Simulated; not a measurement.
Rh: geometry relaxation

System: Rh (P3m1, 12 atoms in the cell).
Method: DFT PBE, scalar-relativistic, plane waves, PAW.

The structure was built on a prototype by a generator; it need not be a known phase. The run did not end well. It belongs to a series of runs on one base structure; here: stacking ABACABABACBC.

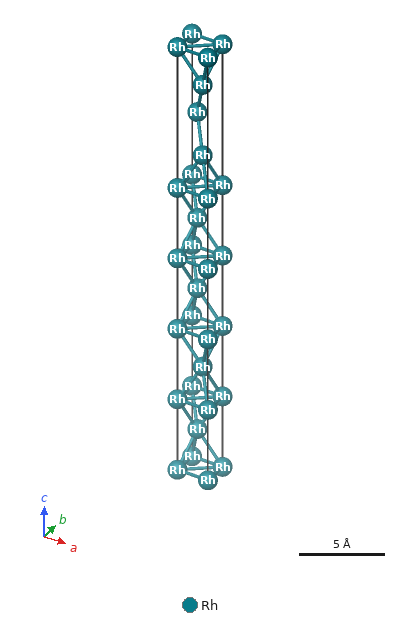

*The input geometry (ball-and-stick view of the cell of the calculation, seen at an oblique angle).*

Input file:
```yaml
crystal:
  lattice:
    - [2.7247109481, 0.0, 0.0]
    - [-1.3623554741, 2.3596688991, 0.0]
    - [0.0, 0.0, 26.3081206312]
  atoms:
    - { symbol: Rh, position: [0.0, 0.0, 0.0] }
    - { symbol: Rh, position: [0.3333333333, 0.6666666667, 0.0833333333] }
    - { symbol: Rh, position: [0.0, 0.0, 0.1666666667] }
    - { symbol: Rh, position: [0.6666666667, 0.3333333333, 0.25] }
    - { symbol: Rh, position: [0.0, 0.0, 0.3333333333] }
    - { symbol: Rh, position: [0.3333333333, 0.6666666667, 0.4166666667] }
    - { symbol: Rh, position: [0.0, 0.0, 0.5] }
    - { symbol: Rh, position: [0.3333333333, 0.6666666667, 0.5833333333] }
    - { symbol: Rh, position: [0.0, 0.0, 0.6666666667] }
    - { symbol: Rh, position: [0.6666666667, 0.3333333333, 0.75] }
    - { symbol: Rh, position: [0.3333333333, 0.6666666667, 0.8333333333] }
    - { symbol: Rh, position: [0.6666666667, 0.3333333333, 0.9166666667] }
basis:
  ecutwfc: 420
kpoints:
  mp_grid: { grid: [18, 18, 2] }
hamiltonian:
  xc: pbe
scf:
  occupations: { method: gaussian, width: 0.1 }
output:
  forces: true
  stress: true
  eigenvalues: true
  populations: true
relax:
  adjacent_minimum: "off"
  f_tol: 0.01
  max_steps: 45
  cell: { stress_tol: 0.05 }
```

Launched with:
```bash
dft run input.yaml --threads 1 --pin off --max-ram 2560MiB --backend cpu --events-out ev --progress --plain --runs-dir out
```

The program's output:
```
Engine: dft, x86_64-unknown-linux-gnu
Pseudopotentials: kind: paw
Pseudopotential: Rh, paw, valence charge 17, recommended cutoff 420 eV (normal), Rh.paw
Functional definition: PBE
  parameter kappa = 0.804
  parameter beta = 0.06672455060314922
  exchange = pbe_x(kappa = kappa, mu = beta*pi^2/3)
  correlation = pbe_c(beta = beta)
Crystal: 12 atoms, lattice volume = 169.146 Å³
Basis set: ecut = 420 eV, 3309 PW (Γ), exchange–correlation on 40×40×360 points (8 copies of the dense FFT grid, shifted against one another)
Bands: 123, of which v1, the nominal top of the filled ones, is band 102 counted from 1 (101 counted from 0)
Symmetry: 6 space group operations
Space group: P3m1 (ITA 156), of the structure as read, at distance tolerance 5.5e-5 Å
k-points: 74 of 648 (time reversal used)
Non-local potential: Rh, projectors of the file, l = 0: 3, l = 1: 2, l = 2: 2, l = 3: 1
PAW form: soft (Blöchl's): semilocal exchange-correlation on the pseudo side does not see the compensation charge
PAW one-centre angular grid: Rh, 590 points (default); XC on 64 Gauss nodes
Initial density: superposition of atomic densities (neutral atoms: chi_scale 0, normalization atom), corrected by the library's trained network
Initial wavefunctions: pseudopotential atomic-orbital guess
Functional: x = pbe(κ = 0.804, μ = 0.2195149727645171), c = pbe(β = 0.06672455060314922)
SCF iter   1: F=—  HF=-76834.463604 eV  |F-HF|=—  |Δ(HF+E_count)|=         —  Δρ=1.07e-2  dr2=6.07e0  ethr=1.77e-3  ⟨swp⟩=5.2  Hψ=28592  notcnv=0  defer=240
preconditioner: auto → Kerker (q_TF=auto, 2.815 Å⁻¹)  [metal: Δε(μ)=0.003 eV  Ē_g=6.342 eV  σ=0.100 eV  W_gap=0.02  n_scr=64 (ndim 8)  ℏωp=29.7 eV  f_vac=0.000  D(μ)=18.32/eV (n_scr^D=210)]
SCF iter   2: F=—  HF=-76834.459422 eV  |F-HF|=—  |Δ(HF+E_count)|=   4.18e-3  Δρ=5.05e-3  dr2=1.79e0  ethr=1.77e-3  ⟨swp⟩=1.0  Hψ=10508  notcnv=0  defer=242
SCF iter   3: F=—  HF=-76834.456615 eV  |F-HF|=—  |Δ(HF+E_count)|=   2.81e-3  Δρ=7.25e-4  dr2=8.77e-2  ethr=8.77e-4  ⟨swp⟩=1.0  Hψ=8501  notcnv=0  defer=274
SCF iter   4: F=—  HF=-76834.456074 eV  |F-HF|=—  |Δ(HF+E_count)|=   5.41e-4  Δρ=2.43e-4  dr2=5.63e-3  ethr=4.30e-5  ⟨swp⟩=1.0  Hψ=8501  notcnv=0  defer=274
SCF iter   5: F=—  HF=-76834.456038 eV  |F-HF|=—  |Δ(HF+E_count)|=   3.66e-5  Δρ=7.35e-5  dr2=1.85e-4  ethr=2.76e-6  ⟨swp⟩=1.0  Hψ=8501  notcnv=0  defer=274
SCF iter   6: F=—  HF=-76834.456043 eV  |F-HF|=—  |Δ(HF+E_count)|=   5.08e-6  Δρ=2.26e-5  dr2=5.46e-6  ethr=9.08e-8  ⟨swp⟩=1.0  Hψ=8501  notcnv=0  defer=274
SCF iter   7: F=—  HF=-76834.455984 eV  |F-HF|=—  |Δ(HF+E_count)|=   5.86e-5  Δρ=7.42e-6  dr2=8.65e-7  ethr=2.68e-9  ⟨swp⟩=1.1  Hψ=8539  notcnv=0  defer=274
```

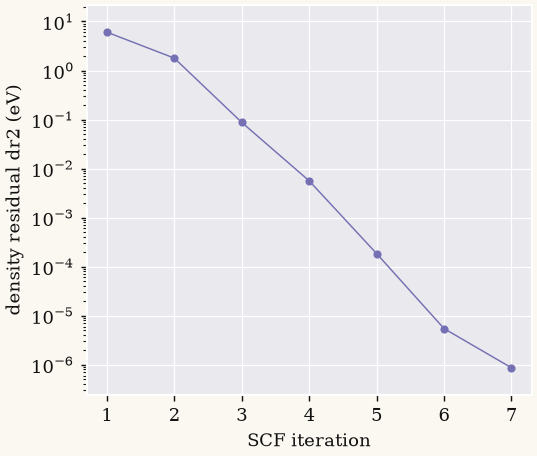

*Convergence of the self-consistent field: density residual dr2 against the SCF iteration.*

The run ended after 7 iterations.

Outcome:

- outcome: stopped at the time limit
- space group (tolerance 0.01 Å): P3m1 (156)
- hardware: 1 thread of Intel Xeon @ 2.50GHz (Skylake/Cascade Lake), 189 GiB of memory available, shared host
- wall time: 3 min
- peak memory: 1.2 GiB

What went wrong:

The run was cut off by its time limit, so the output is incomplete.
